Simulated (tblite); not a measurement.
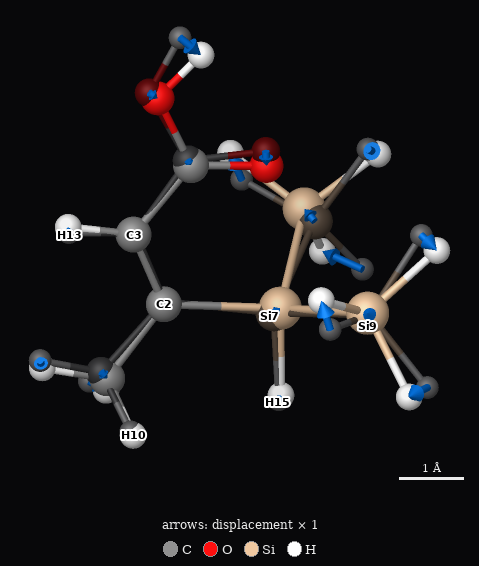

This is a relaxation of C4H12O2Si3. The starting structure is drawn faded, the final one solid; blue arrows show the displacements, at their true length. The two geometries are superimposed by the best rigid fit.

Style: ball-and-stick. Shown at a tilt.

All numbers below come from GFN2-xTB geometry optimisation, gas phase (tblite 0.8.0). 

Atoms of which element are displaced furthest, and by how much?

Hydrogen: up to 0.79 Å, against 0.27 Å for silicon.

What happened in the run?

Over 98 geometry steps the energy falls by 19.9 kcal/mol. The atom that moves furthest after the best rigid fit is an H atom (0.79 Å). By element the largest moves are H 0.79 Å, Si 0.27 Å, O 0.25 Å, C 0.15 Å. Some distances before and after: O–Si 2.809 → 2.490 Å, Si–Si 2.205 → 2.321 Å, C–Si 1.808 → 1.898 Å, Si–Si 2.232 → 2.321 Å. Bond angles that change, for instance: C–O–H 124.0° → 109.9°, Si–Si–Si 109.4° → 120.8°, C–Si–H 105.4° → 98.9°. Among other motions, groups turn about Si–Si by about 25°.

The GFN2-xTB geometry optimisation behind this (21 atoms in its input) took 2 s on one thread of Arm Neoverse N1, with a peak memory of 0.18 GiB. The host was shared with other jobs, which can slow a run.
